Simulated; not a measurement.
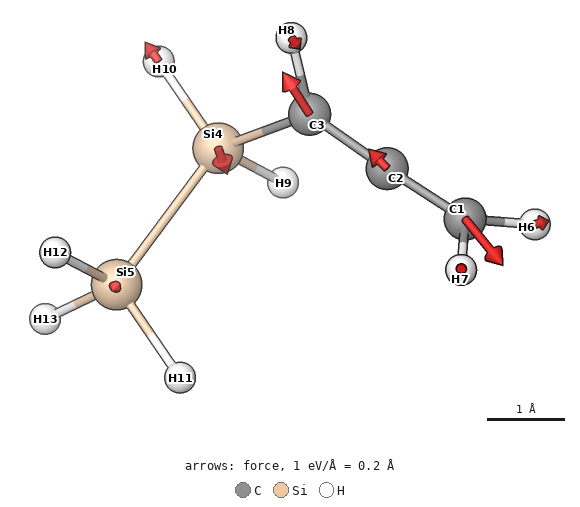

Starting geometry of C₃H₈Si₂ (coarse preliminary run) with the computed forces as red arrows. The picture is a ball-and-stick view, seen at a tilt.

The start comes from a force field.

Level of theory: RKS PBE-D4/def2-SVP. (force threshold 0.03 eV/Å; at most 200 steps)

**Is this structure relaxed? If not, where do the atoms go?**

It isn't relaxed: the largest force vector, on C1, is 4.57 eV/Å. The final displacements have little in common with the starting forces (cosine between the two patterns 0.04). The atom that moves furthest after the best rigid fit is H6 (0.89 Å). By element the largest moves are H 0.89 Å, C 0.41 Å, Si 0.33 Å. Near-neighbour distances that change, for instance: Si4–H10 1.423 → 1.508 Å, C3–Si4 1.806 → 1.885 Å, C1–C2 1.257 → 1.317 Å, Si4–Si5 2.304 → 2.356 Å. Among the angles between lasting bonds that change: Si4–C3–H8 113.5° → 118.7°, C3–Si4–H9 105.3° → 109.2°, C2–C3–Si4 125.6° → 122.3°. Among other motions, groups turn about C3–Si4 by about 35°. After 27 accepted moves (33 points after the start) the energy has fallen by 11.6 kcal/mol. The largest force component goes from 3.5 to 0.028 eV/Å. The line search rejected the trial steps at points 3, 5, 9, 18, 21, 24 of the run, counted from 0. The forces were under the threshold at step 7 (counted from 0), but the run went on from there.

Timing: the run behind this (13 atoms in its input) took 39 s of wall time on 4 threads of Arm Neoverse V1. Launch command: `dft run in.yaml --threads 4 --pin off --events-out ev --progress --plain --max-ram 10444MiB`. The host was shared with other jobs. The program was a development build.
